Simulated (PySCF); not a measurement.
Run report: C10H16O3, NMR shielding calculation

C10H16O3, computed with GIAO PBE0/6-31G* NMR shielding, non-relativistic, gas phase (PySCF 2.14.0).

The geometry comes from this level: GFN2-xTB. Figures and captions count atoms from 1; the log counts them from 0 in places.

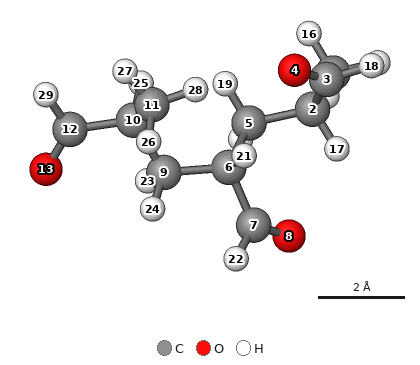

Figure 1. The structure as given in the input (ball-and-stick view, seen at a tilt; atoms are numbered from 1 in the order of the input). Bond lengths as drawn: C–C 1.50 to 1.54 Å, C–H 1.09 to 1.11 Å and C–O 1.20 Å.

Results in brief:

| quantity | value |
| --- | --- |
| outcome | converged |
| total energy | −615.623759 hartree |
| HOMO | −7.05 eV |
| LUMO | −0.63 eV |
| dipole moment | 2.63 D |
| isotropic shielding, C | −0.4 to 183.7 ppm |
| isotropic shielding, O | −275.3 to −259.5 ppm |
| isotropic shielding, H | 22.3 to 31.9 ppm |
| hardware | 1 CPU thread, shared host |
| wall time | 68 s |
| peak memory | 1.3 GiB |

Input:
```
{"job": {"xc": "PBE0", "basis": "6-31G*", "kind": "nmr", "pop": true}, "charge": 0, "multiplicity": 1}
C      3.272647    -0.567018    -1.163375
C      2.201752    -0.666046    -0.072552
C      2.498164     0.335950     1.005317
O      1.727298     1.133717     1.466701
C      0.795636    -0.498296    -0.656927
C     -0.316411    -0.828519     0.343129
C     -0.349208    -2.294241     0.678486
O      0.449950    -3.119003     0.330986
C     -1.706163    -0.401791    -0.150898
C     -1.912031     1.112363    -0.251905
C     -1.707936     1.845623     1.075429
C     -3.291706     1.406840    -0.785018
O     -4.081745     0.596956    -1.178523
H      4.268156    -0.670084    -0.738161
H      3.127975    -1.356788    -1.895389
H      3.210035     0.392750    -1.672177
H      2.285676    -1.656405     0.390557
H      3.544229     0.289200     1.367879
H      0.687870     0.533740    -0.993309
H      0.693647    -1.155161    -1.522791
H     -0.120575    -0.313671     1.290151
H     -1.212818    -2.575545     1.314042
H     -1.890438    -0.842346    -1.133262
H     -2.463710    -0.798228     0.529554
H     -1.219525     1.539791    -0.987565
H     -2.313801     1.390453     1.855672
H     -1.999320     2.889180     0.978587
H     -0.664099     1.815445     1.374717
H     -3.533455     2.489085    -0.788495
```

The first line tells a small driver script what to run in PySCF; the rest is the geometry in Å.

Launch command:
```bash
OMP_NUM_THREADS=1 python <driver script> task.json out
```

Output:
```
coarse grid: 24040 points
cycle   1  E = -615.4056756814  dE =  1.940e+00  |g| = 1.257e+00  |ddm| = 4.937e+00
cycle   2  E = -614.4447039166  dE =  9.610e-01  |g| = 2.541e+00  |ddm| = 3.535e+00
cycle   3  E = -615.7260928471  dE = -1.281e+00  |g| = 2.013e-01  |ddm| = 2.630e+00
cycle   4  E = -615.7350239993  dE = -8.931e-03  |g| = 8.728e-02  |ddm| = 3.029e-01
cycle   5  E = -615.7367969246  dE = -1.773e-03  |g| = 2.103e-02  |ddm| = 1.053e-01
cycle   6  E = -615.7368763234  dE = -7.940e-05  |g| = 1.019e-02  |ddm| = 2.535e-02
cycle   7  E = -615.7368949949  dE = -1.867e-05  |g| = 3.232e-03  |ddm| = 1.011e-02
cycle   8  E = -615.7368970611  dE = -2.066e-06  |g| = 7.257e-04  |ddm| = 3.617e-03
final grid: 231656 points
cycle   9  E = -615.6236960487  dE = -5.247e-05  |g| = 1.679e-02  |ddm| = 4.455e-02
cycle  10  E = -615.6235648951  dE =  1.312e-04  |g| = 3.070e-02  |ddm| = 4.099e-02
cycle  11  E = -615.6237568935  dE = -1.920e-04  |g| = 3.306e-03  |ddm| = 2.723e-02
cycle  12  E = -615.6237593044  dE = -2.411e-06  |g| = 3.015e-04  |ddm| = 3.108e-03
cycle  13  E = -615.6237593223  dE = -1.792e-08  |g| = 1.484e-04  |ddm| = 4.831e-04
cycle  14  E = -615.6237593263  dE = -3.987e-09  |g| = 7.012e-05  |ddm| = 1.660e-04
cycle  15  E = -615.6237593272  dE = -8.981e-10  |g| = 2.038e-05  |ddm| = 7.359e-05
```

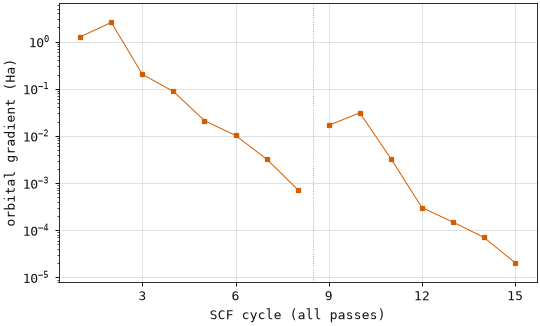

Figure 2. Convergence of the self-consistent field: orbital gradient against the SCF cycle. The dotted line marks the change from a coarse to the final integration grid. The first 8 cycles use a coarse grid, the final grid takes over at cycle 9, and the field converges after 15 cycles in all.

```
converged SCF energy = -615.6237593272

GIAO shielding tensors (ppm)
atom      isotropic    diamagn.    paramagn.     s11        s22        s33       span
  0 C      179.934     247.888     -67.954    168.154    176.000    195.647     27.493
  1 C      152.783     250.129     -97.346    125.721    155.930    176.697     50.976
  2 C       -0.446     246.916    -247.362    -86.745    -15.836    101.242    187.987
  3 O     -259.513     404.240    -663.753   -814.807   -349.774    386.042   1200.848
  4 C      166.827     250.828     -84.001    149.764    166.139    184.577     34.814
  5 C      150.794     250.950    -100.156    125.906    152.885    173.590     47.684
  6 C        0.609     251.823    -251.214    -85.466    -10.989     98.281    183.747
  7 O     -266.825     398.601    -665.426   -824.635   -360.057    384.218   1208.853
  8 C      166.242     247.024     -80.783    158.603    166.177    173.945     15.342
  9 C      152.372     246.376     -94.005    127.968    152.570    176.577     48.608
 10 C      183.684     249.978     -66.294    171.204    184.888    194.960     23.756
 11 C        3.080     248.480    -245.400    -82.525     -7.675     99.441    181.965
 12 O     -275.288     397.415    -672.704   -845.467   -366.809    386.412   1231.879
 13 H       30.868      29.709       1.159     26.761     28.010     37.834     11.073
 14 H       30.999      30.060       0.939     26.843     29.690     36.464      9.621
 15 H       31.705      30.363       1.342     27.058     30.969     37.087     10.029
 16 H       29.093      33.430      -4.337     23.365     31.278     32.636      9.272
 17 H       22.400      27.121      -4.721     19.865     20.685     26.651      6.786
 18 H       30.923      35.838      -4.915     25.646     32.091     35.033      9.387
 19 H       31.035      35.692      -4.657     26.208     31.806     35.092      8.885
 20 H       29.364      35.294      -5.930     25.654     30.797     31.640      5.986
 21 H       22.469      28.903      -6.434     19.548     20.729     27.131      7.583
 22 H       30.641      33.845      -3.204     25.359     30.778     35.787     10.429
 23 H       30.626      34.072      -3.446     27.001     28.768     36.110      9.108
 24 H       29.922      33.041      -3.119     26.016     30.478     33.273      7.257
 25 H       31.880      31.745       0.136     27.459     30.122     38.061     10.602
 26 H       30.889      31.105      -0.216     26.890     28.077     37.700     10.810
 27 H       29.722      31.479      -1.757     23.824     30.402     34.940     11.116
 28 H       22.258      25.379      -3.120     19.193     20.769     26.812      7.619
```

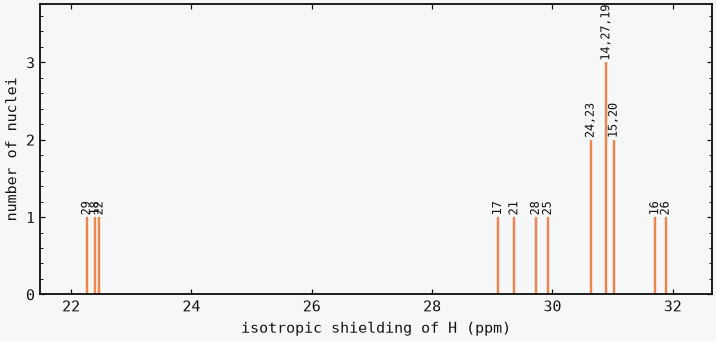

Figure 3. Isotropic shieldings of the hydrogen nuclei in this fixed geometry, labelled by atom number; shielding grows to the right, so chemical shift grows to the left. The least shielded is H29 (22.3 ppm), the most shielded H26 (31.9 ppm).

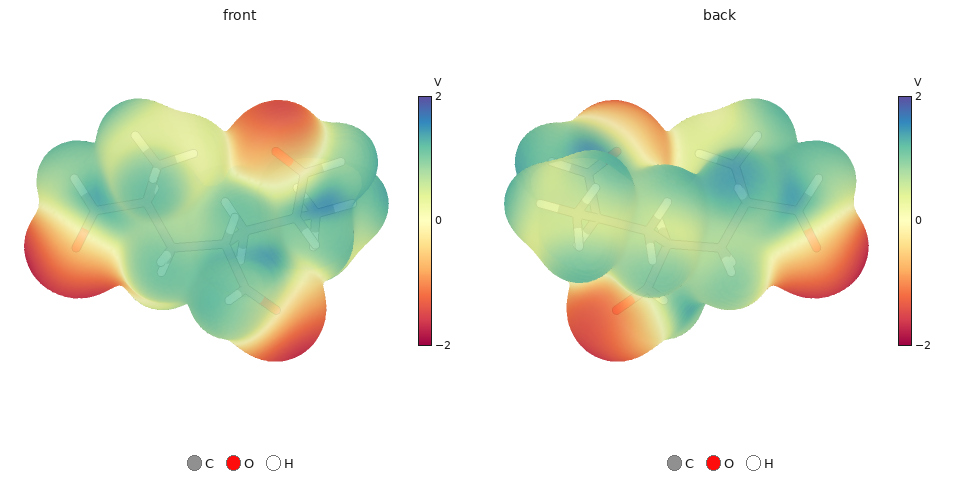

Figure 4. The molecular electrostatic potential painted on the density surface at 0.004 e/bohr³, seen at a tilt and from behind; red is negative and blue positive. Its dipole moment is 2.63 D.

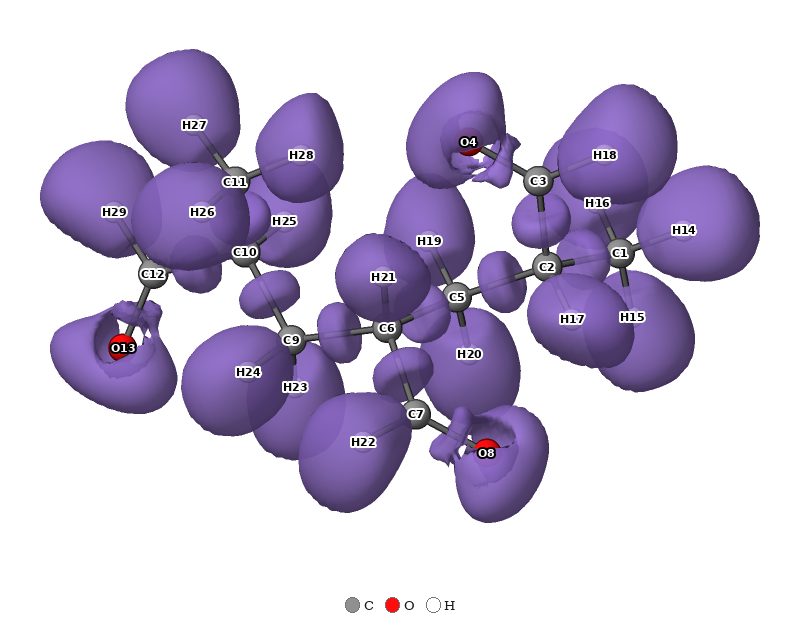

Figure 5. Isosurface of the ELF at 0.8 (purple), seen face on. Core shells and regions of very low density are left out. Values along the shortest contacts: C–O (1.20 Å): the ELF peaks at about 0.85 between the atoms; a multiple bond by its length, whose ELF region spreads away from the axis.

Hardware: one thread of Arm Neoverse V2. The machine was shared with other jobs.
